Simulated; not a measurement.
# Ta3Ru: further runs on a relaxed guess, part 4 of 4

The task, for Ta3Ru: fit an equation of state.

DFT PBE, scalar-relativistic, plane waves, PAW. The steps go on from the part before.

## 11. Changing settings: f_tol 0.001, max_displacement 0.1

input.yaml

```yaml
crystal:
  lattice:
    - [4.7332072774, 0.0, 0.0]
    - [0.0, 4.7332072774, 0.0]
    - [0.0, 0.0, 3.3280419617]
  atoms:
    - { symbol: Ta, position: [0.0, 0.5, 0.0] }
    - { symbol: Ta, position: [0.5, 0.5, 0.5] }
    - { symbol: Ta, position: [0.5, 0.0, 0.0] }
    - { symbol: Ru, position: [0.0, 0.0, 0.5] }
basis:
  ecutwfc: 420
kpoints:
  mp_grid: { grid: [10, 10, 14] }
hamiltonian:
  xc: pbe
scf:
  occupations: { method: gaussian, width: 0.1 }
output:
  forces: true
  eigenvalues: true
  stress: true
relax:
  adjacent_minimum: "off"
  f_tol: 0.001
  max_steps: 30
  cell: { stress_tol: 0.1, fix: [volume] }
  max_displacement: 0.1
```

Launch:

```bash
$ dft run input.yaml --threads 1 --pin off --max-ram 2560MiB --backend cpu --events-out ev --progress --plain --runs-dir out
```

The log of the run:

```text
Warning: RAYON_NUM_THREADS=1 ignored (pool sized by the plan → 1); use --threads N
Engine: dft, x86_64-unknown-linux-gnu
Pseudopotentials: kind: paw
Pseudopotential: Ta, paw, valence charge 13, recommended cutoff 420 eV (normal), Ta.paw
Pseudopotential: Ru, paw, valence charge 16, recommended cutoff 420 eV (normal), Ru.paw
Functional definition: PBE
  parameter kappa = 0.804
  parameter beta = 0.06672455060314922
  exchange = pbe_x(kappa = kappa, mu = beta*pi^2/3)
  correlation = pbe_c(beta = beta)
Crystal: 4 atoms, lattice volume = 74.559 Å³
Basis set: ecut = 420 eV, 1459 PW (Γ), exchange–correlation on 64×64×48 points (8 copies of the dense FFT grid, shifted against one another)
Bands: 33, of which v1, the nominal top of the filled ones, is band 28 counted from 1 (27 counted from 0)
Symmetry: 16 space group operations
Space group: P4/mmm (ITA 123), of the structure as read, at distance tolerance 4.2e-5 Å
k-points: 168 of 1400
Non-local potential: Ta, projectors of the file, l = 0: 3, l = 1: 2, l = 2: 2, l = 3: 1
Non-local potential: Ru, projectors of the file, l = 0: 3, l = 1: 2, l = 2: 2, l = 3: 1
PAW form: soft (Blöchl's): semilocal exchange-correlation on the pseudo side does not see the compensation charge
PAW one-centre angular grid: Ta, 590 points (default); XC on 64 Gauss nodes
PAW one-centre angular grid: Ru, 590 points (default); XC on 64 Gauss nodes
Initial density: superposition of atomic densities (neutral atoms: chi_scale 0, normalization atom), corrected by the library's trained network
Initial wavefunctions: pseudopotential atomic-orbital guess
Functional: x = pbe(κ = 0.804, μ = 0.2195149727645171), c = pbe(β = 0.06672455060314922)
SCF iter   1: F=—  HF=-35676.049681 eV  |F-HF|=—  |Δ(HF+E_count)|=         —  Δρ=1.19e-2  dr2=2.52e-1  ethr=1.77e-3  ⟨swp⟩=4.3  Hψ=18701  notcnv=0
preconditioner: auto → Kerker (q_TF=auto, 2.593 Å⁻¹)  [metal: Δε(μ)=0.006 eV  Ē_g=4.019 eV  σ=0.100 eV  W_gap=0.03  n_scr=18 (ndim 8)  ℏωp=20.6 eV  f_vac=0.000  D(μ)=1.77/eV (n_scr^D=10)]
SCF iter   2: F=—  HF=-35676.034538 eV  |F-HF|=—  |Δ(HF+E_count)|=   1.51e-2  Δρ=5.23e-3  dr2=5.73e-2  ethr=4.58e-4  ⟨swp⟩=1.0  Hψ=6888  notcnv=0  defer=2
SCF iter   3: F=—  HF=-35676.028890 eV  |F-HF|=—  |Δ(HF+E_count)|=   5.65e-3  Δρ=8.69e-4  dr2=1.15e-3  ethr=1.04e-4  ⟨swp⟩=1.4  Hψ=5543  notcnv=0  defer=2
SCF iter   4: F=—  HF=-35676.028654 eV  |F-HF|=—  |Δ(HF+E_count)|=   2.35e-4  Δρ=1.55e-4  dr2=2.88e-5  ethr=2.09e-6  ⟨swp⟩=2.0  Hψ=7257  notcnv=0  defer=2
SCF iter   5: F=—  HF=-35676.028689 eV  |F-HF|=—  |Δ(HF+E_count)|=   3.50e-5  Δρ=3.89e-5  dr2=1.69e-6  ethr=5.23e-8  ⟨swp⟩=2.2  Hψ=9155  notcnv=0  defer=2
SCF iter   6: F=—  HF=-35676.028689 eV  |F-HF|=—  |Δ(HF+E_count)|=   3.14e-7  Δρ=1.61e-5  dr2=2.87e-7  ethr=1.82e-10  ⟨swp⟩=9.1  Hψ=25138  notcnv=0
SCF iter   7: F=-35676.028689 eV  HF=-35676.028689 eV  |F-HF|=2.52e-9  |Δ(HF+E_count)|=   2.66e-8  Δρ=2.24e-6  dr2=4.45e-9  ethr=1.82e-10  ⟨swp⟩=4.0  Hψ=17223  notcnv=0
SCF 1 converged in 7 iterations: F = -35676.028689 eV  dr2 = 4.45e-9
relax step   1: F+E_penalty+E_count = -35676.02868903 eV  Δ(F+E_penalty+E_count) = +0.000e0 eV  max|allowed force component| = 2.169e-29 eV/Å  Δτ_max = 0.0000 Å  P = -17.646 GPa  Ω = 74.559 Å³  fix = [volume]  reactions: volume -17.646 GPa  (7 SCF iters, dr2 threshold 1.00e-7 eV, accepted)
Initial density: handed on by an earlier stage of this run
Initial wavefunctions: those handed on with the density
iter 1 solved again at ethr=9.09e-8 eV; its pass at ethr=3.10e-3 eV (dr2=5.00e-5 eV) is discarded
SCF iter   1: F=—  HF=-35676.028564 eV  |F-HF|=—  |Δ(HF+E_count)|=         —  Δρ=2.78e-4  dr2=3.26e-5  ethr=9.09e-8  ⟨swp⟩=3.1  Hψ=29025  notcnv=0
preconditioner: auto → Kerker (q_TF=auto, 2.593 Å⁻¹)  [metal: Δε(μ)=0.013 eV  Ē_g=4.033 eV  σ=0.100 eV  W_gap=0.07  n_scr=18 (ndim 8)  ℏωp=20.6 eV  f_vac=0.000  D(μ)=1.69/eV (n_scr^D=10)]
SCF iter   2: F=—  HF=-35676.028597 eV  |F-HF|=—  |Δ(HF+E_count)|=   3.25e-5  Δρ=1.61e-4  dr2=1.11e-5  ethr=5.93e-8  ⟨swp⟩=1.0  Hψ=5544  notcnv=0
SCF iter   3: F=—  HF=-35676.028596 eV  |F-HF|=—  |Δ(HF+E_count)|=   5.73e-8  Δρ=1.74e-5  dr2=2.12e-7  ethr=2.01e-8  ⟨swp⟩=1.1  Hψ=5562  notcnv=0
iter 4 did not close the SCF: its close was put off for the readings that it lacked (scf_convergence_deferred on its scf_iter line)
SCF iter   4: F=-35676.028596 eV  HF=-35676.028596 eV  |F-HF|=7.77e-9  |Δ(HF+E_count)|=   2.87e-8  Δρ=4.47e-6  dr2=1.60e-8  ethr=3.85e-10  ⟨swp⟩=2.1  Hψ=8416  notcnv=0
iter 5 did not close the SCF: its close was put off for the readings that it lacked (scf_convergence_deferred on its scf_iter line)
SCF iter   5: F=-35676.028596 eV  HF=-35676.028596 eV  |F-HF|=5.38e-10  |Δ(HF+E_count)|=   3.81e-9  Δρ=1.05e-6  dr2=9.11e-10  ethr=2.90e-11  ⟨swp⟩=2.0  Hψ=7953  notcnv=0
SCF iter   6: F=-35676.028596 eV  HF=-35676.028596 eV  |F-HF|=1.46e-11  |Δ(HF+E_count)|=  1.46e-10  Δρ=2.27e-7  dr2=3.76e-11  ethr=1.66e-12  ⟨swp⟩=1.9  Hψ=16563  notcnv=0
SCF 2 converged in 6 iterations: F = -35676.028596 eV  dr2 = 3.76e-11
relax step   2: F+E_penalty+E_count = -35676.02859644 eV  Δ(F+E_penalty+E_count) = +9.259e-5 eV  max|allowed force component| = 1.310e-28 eV/Å  Δτ_max = 0.0000 Å  P = -17.637 GPa  Ω = 74.559 Å³  energy of the carried Pulay correction = +5.802e-7 eV  fix = [volume]  (6 SCF iters, dr2 threshold 3.33e-8 eV, rejected (line search))
iter 1 solved again at ethr=4.43e-8 eV; its pass at ethr=3.10e-3 eV (dr2=2.44e-5 eV) is discarded
SCF iter   1: F=—  HF=-35676.028680 eV  |F-HF|=—  |Δ(HF+E_count)|=         —  Δρ=1.89e-4  dr2=1.55e-5  ethr=4.43e-8  ⟨swp⟩=3.1  Hψ=28968  notcnv=0
preconditioner: auto → Kerker (q_TF=auto, 2.593 Å⁻¹)  [metal: Δε(μ)=0.015 eV  Ē_g=4.033 eV  σ=0.100 eV  W_gap=0.09  n_scr=18 (ndim 8)  ℏωp=20.6 eV  f_vac=0.000  D(μ)=1.72/eV (n_scr^D=10)]
SCF iter   2: F=—  HF=-35676.028719 eV  |F-HF|=—  |Δ(HF+E_count)|=   3.93e-5  Δρ=1.09e-4  dr2=5.11e-6  ethr=2.81e-8  ⟨swp⟩=1.0  Hψ=5544  notcnv=0
SCF iter   3: F=—  HF=-35676.028717 eV  |F-HF|=—  |Δ(HF+E_count)|=   2.06e-6  Δρ=1.25e-5  dr2=1.18e-7  ethr=9.28e-9  ⟨swp⟩=1.1  Hψ=5556  notcnv=0
SCF iter   4: F=—  HF=-35676.028717 eV  |F-HF|=—  |Δ(HF+E_count)|=   1.51e-8  Δρ=3.34e-6  dr2=8.87e-9  ethr=2.14e-10  ⟨swp⟩=2.1  Hψ=7993  notcnv=0
SCF iter   5: F=—  HF=-35676.028717 eV  |F-HF|=—  |Δ(HF+E_count)|=   2.07e-9  Δρ=8.00e-7  dr2=5.02e-10  ethr=1.61e-11  ⟨swp⟩=2.0  Hψ=7930  notcnv=0
SCF iter   6: F=-35676.028717 eV  HF=-35676.028717 eV  |F-HF|=0.00e0  |Δ(HF+E_count)|=  9.46e-11  Δρ=1.64e-7  dr2=1.86e-11  ethr=1.00e-12  ⟨swp⟩=4.2  Hψ=19724  notcnv=0
the search or the solves at the SCF's close seem to have found levels that the self-consistency loop had missed (the run counts 1). By its estimate they hold under 1e-12 electrons; where the run keeps them, the occupations were computed again with them
SCF 3 converged in 6 iterations: F = -35676.028717 eV  dr2 = 1.86e-11
relax step   3: F+E_penalty+E_count = -35676.02871701 eV  Δ(F+E_penalty+E_count) = -2.797e-5 eV  max|allowed force component| = 2.840e-29 eV/Å  Δτ_max = 0.0000 Å  P = -17.643 GPa  Ω = 74.559 Å³  energy of the carried Pulay correction = +1.867e-7 eV  fix = [volume]  reactions: volume -17.643 GPa  (6 SCF iters, accepted)
Initial wavefunctions: pseudopotential atomic-orbital guess (no wavefunctions were taken with the density)
iter 1 solved again at ethr=1.00e-7 eV; its pass at ethr=3.10e-3 eV (dr2=5.51e-5 eV) is discarded
SCF iter   1: F=—  HF=-35676.028679 eV  |F-HF|=—  |Δ(HF+E_count)|=         —  Δρ=1.97e-6  dr2=7.17e-10  ethr=1.00e-7  ⟨swp⟩=3.5  Hψ=35173  notcnv=0
eigensolver tolerance schedule: the retry pair's looser diagonalisation over-reported the residual by 76808.41 of it (diagonalisation noise at an unbounded share of the residual, at the tolerance the schedule requests for it); recorded, not acted on — ethr = c·dr2/N_el stays at c = 1.0e-1
preconditioner: auto → Kerker (q_TF=auto, 2.593 Å⁻¹)  [metal: Δε(μ)=0.016 eV  Ē_g=4.034 eV  σ=0.100 eV  W_gap=0.09  n_scr=18 (ndim 8)  ℏωp=20.6 eV  f_vac=0.000  D(μ)=1.72/eV (n_scr^D=10)]
SCF iter   2: F=—  HF=-35676.028718 eV  |F-HF|=—  |Δ(HF+E_count)|=   3.85e-5  Δρ=9.33e-7  dr2=2.15e-10  ethr=1.30e-12  ⟨swp⟩=4.0  Hψ=15355  notcnv=0
iter 3 did not close the SCF: its close was put off for the readings that it lacked (scf_convergence_deferred on its scf_iter line)
SCF iter   3: F=-35676.028718 eV  HF=-35676.028718 eV  |F-HF|=1.46e-11  |Δ(HF+E_count)|=    0.00e0  Δρ=5.73e-7  dr2=7.41e-11  ethr=1.00e-12  ⟨swp⟩=1.0  Hψ=5544  notcnv=0
iter 4 did not close the SCF: its close was put off for the readings that it lacked (scf_convergence_deferred on its scf_iter line)
SCF iter   4: F=-35676.028718 eV  HF=-35676.028718 eV  |F-HF|=0.00e0  |Δ(HF+E_count)|=  2.18e-11  Δρ=5.17e-8  dr2=2.34e-12  ethr=1.00e-12  ⟨swp⟩=1.0  Hψ=5544  notcnv=0
iter 5 did not close the SCF: its close was put off for the readings that it lacked (scf_convergence_deferred on its scf_iter line)
SCF iter   5: F=-35676.028718 eV  HF=-35676.028718 eV  |F-HF|=7.28e-12  |Δ(HF+E_count)|=  7.28e-12  Δρ=2.02e-8  dr2=5.03e-13  ethr=1.00e-12  ⟨swp⟩=1.0  Hψ=5544  notcnv=0
iter 6 did not close the SCF: its close was put off for the readings that it lacked (scf_convergence_deferred on its scf_iter line)
SCF iter   6: F=-35676.028718 eV  HF=-35676.028718 eV  |F-HF|=7.28e-12  |Δ(HF+E_count)|=    0.00e0  Δρ=8.77e-9  dr2=2.94e-14  ethr=1.00e-12  ⟨swp⟩=1.0  Hψ=5544  notcnv=0
SCF iter   7: F=-35676.028718 eV  HF=-35676.028718 eV  |F-HF|=7.28e-12  |Δ(HF+E_count)|=  7.28e-12  Δρ=4.57e-9  dr2=8.00e-15  ethr=1.00e-12  ⟨swp⟩=1.7  Hψ=11932  notcnv=0
SCF 4 converged in 7 iterations: F = -35676.028718 eV  dr2 = 8.00e-15
relax step   4: F+E_penalty+E_count = -35676.02871779 eV  Δ(F+E_penalty+E_count) = -7.841e-7 eV  max|allowed force component| = 2.367e-29 eV/Å  Δτ_max = 0.0000 Å  P = -17.643 GPa  Ω = 74.559 Å³  fix = [volume]  reactions: volume -17.643 GPa  stress off target by 1.51e-3 GPa on what of the cell is left free  SCF on the basis re-selected at this cell (its energy is not comparable with the rows above)  (7 SCF iters)
basis re-selected at this cell: Δ(F+E_penalty+E_count) = -7.841e-7 eV, ΔP = +0.000 GPa vs the last step (what re-selecting the basis moved, of the pressure what is left beyond the Pulay correction that the steps carried, after the strain that the cell walked since its last selection, with what the two solves' SCF thresholds leave and, on support functions, any second-order correction that the steps lacked; it is no measure of the basis error at this ecutwfc). This SCF's stress stands 1.51e-3 GPa from its target on what of the cell is left free (relax.cell.stress_tol is 1.00e-1 GPa) and its largest allowed force component is 2.37e-29 eV/Å (relax.f_tol is 1.00e-3 eV/Å): within both
SCF converged after 7 iterations
Free energy (F): -35676.028718 eV
Harris-Foulkes:  -35676.028718 eV  (|F-HF|=7.28e-12)
Internal energy: -35676.020104 eV  (E = F + TS)
E sigma→0 (E₀):  -35676.024411 eV
Entropy (-TS):   -0.008613 eV (-2.153 meV/atom)
Fermi energy:    17.727860 eV
--- Per-component energies (eV) ---
  E_band       = -502.713383
  E_kinetic    = 1597.668902
  E_local      = -3342.874578  (includes V_loc(G=0)·N_el)
  E_nonlocal   = 384.039486
  E_hartree    = 1130.791461
  E_xc         = -841.090167
  E_vxc        = -844.843200  (∫ρ·V_xc dr)
  E_paw        = -28648.777804  (= ΣΔE_a)
  E_vpaw       = -558.287197  (= ΣTr[D̂ρ^β])
  E_aug_tail   = 0.000281  (compensation charges beyond the density's cutoff)
  E_ewald      = -5955.777686
  E_smearing   = -0.008613  (= −TS)
  E_closure    = 0.000000  (closes the sum)
  Σ components = -35676.028718   (vs F -35676.028718, Δ=0.00e0)
--- Forces (eV/Å), atoms counted from 1 ---
  atom   1  Ta     0.00000000     0.00000000     0.00000000
  atom   2  Ta    -0.00000000    -0.00000000     0.00000000
  atom   3  Ta     0.00000000     0.00000000     0.00000000
  atom   4  Ru    -0.00000000     0.00000000     0.00000000
  max |Σ_I F_I| component: 1.26e-29 eV/Å
--- Stress (GPa, compression-positive) ---
      -17.642169       0.000000       0.000000
        0.000000     -17.642169       0.000000
        0.000000       0.000000     -17.644440
  P = ⅓ Tr σ = -17.6429 GPa (-176.429 kbar)
--- Band table (eV; the first three rows and the last of 168) ---
  k-point 0: bands = ["-54.9702", "-50.1510", "-50.1343", "-49.4415", "-24.9538", "-24.9132", "-24.9132", "-16.8473", "-16.8473", "-16.6146", "-16.6146", "-16.5975", "-16.4867", "-15.7731", "-15.7468", "-15.7468", "9.9871", "13.0852", "13.2317", "13.6189", "13.7009", "15.2123", "15.2123", "17.0230", "17.4383", "17.4383", "18.5132", "18.5670", "18.6913", "18.6913", "20.3369", "21.2784", "21.7423"]
  k-point 1: bands = ["-54.9701", "-50.1504", "-50.1340", "-49.4415", "-24.9566", "-24.9127", "-24.9127", "-16.8394", "-16.8394", "-16.6128", "-16.6128", "-16.6033", "-16.4960", "-15.7874", "-15.7561", "-15.7561", "10.0917", "13.1842", "13.3220", "13.6711", "13.7847", "15.1995", "15.1995", "17.0699", "17.4062", "17.4062", "18.4783", "18.5369", "18.5369", "18.5870", "20.3816", "21.3368", "21.6264"]
  k-point 2: bands = ["-54.9696", "-50.1489", "-50.1331", "-49.4413", "-24.9645", "-24.9113", "-24.9113", "-16.8171", "-16.8171", "-16.6193", "-16.6068", "-16.6068", "-16.5220", "-15.8272", "-15.7830", "-15.7830", "10.3990", "13.4682", "13.5783", "13.8265", "14.0256", "15.1672", "15.1672", "17.2116", "17.3061", "17.3061", "18.1798", "18.1798", "18.3642", "18.6365", "20.5096", "21.1537", "21.1537"]
  k-point 167: bands = ["-54.9667", "-50.1337", "-50.1337", "-49.4400", "-25.0175", "-24.9063", "-24.9063", "-16.9202", "-16.8262", "-16.8262", "-16.7445", "-16.5782", "-16.4382", "-15.8251", "-15.8251", "-15.7384", "13.0593", "13.0593", "13.1497", "13.4364", "14.8851", "15.4071", "15.4071", "15.9830", "17.8254", "18.0217", "18.4814", "18.7539", "18.7539", "18.9974", "20.2412", "20.2412", "21.5369"]
--- Relaxed structure (3 steps of the walk, 2 accepted, 1 SCFs on fresh bases) ---
  F+E_penalty+E_count = -35676.02871779 eV   max|allowed force component| = 2.367e-29 eV/Å   (the final SCF, on the basis selected at the relaxed cell)
  cell:  # Å, volume = 74.5590 Å³
    - [4.734820749240389, 0.0, 0.0]
    - [0.0, 4.734820749240389, 0.0]
    - [0.0, 0.0, 3.325774172753369]
  atoms:
    - { symbol: Ta, position: [-1.8503553486550522e-47, 0.5, 0.0] }
    - { symbol: Ta, position: [0.5, 0.5, 0.5] }
    - { symbol: Ta, position: [0.5, 9.251776743275261e-48, 0.0] }
    - { symbol: Ru, position: [-3.5156751624445994e-46, -9.251776743275261e-48, 0.5] }
```

Wall time 75 s (1 thread of Intel Xeon at 2.70GHz, shared host); peak memory 0.6 GiB.

```
    run     ending  energy change  pressure (GPa)  gap (eV)  force (eV/Å)  cycles  time
step 10  converged              0           -17.6      0.00          0.00       -  69 s
variant  converged   0.0 meV/atom           -17.6      0.00          0.00       -  75 s
```

Energy and cycle count are those of the reference, so the change (convergence setting and walk settings) left the result and the number of cycles as they were.

## 12. Equation of state

```
volume (Å³/atom)  energy above the lowest point (meV/atom)  pressure (GPa)  gap on the mesh (eV)
          15.420                                     112.5           25.65                  0.00
          15.929                                      47.4           15.75                  0.00
          16.437                                      11.3            7.28                  0.00
          16.945                                       0.0            0.01                  0.00
          17.454                                      10.1           -6.26                  0.00
          17.962                                      38.6          -11.64                  0.00
          18.640                                     101.0          -17.64                  0.00
```

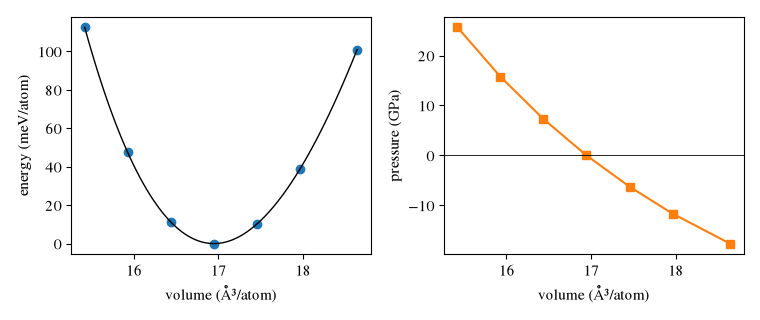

Energy with the third-order Birch-Murnaghan fit and pressure against volume.

## 13. Summary of results

This closing draws on all 4 parts.

```
                     quantity          value
equilibrium volume of the fit  16.95 Å³/atom
                 bulk modulus        224 GPa
      its pressure derivative            4.0
```

The fit puts the minimum at 16.95 Å³/atom with B = 224 GPa and B' = 4.0. Spin-orbit coupling is left out for Ta.
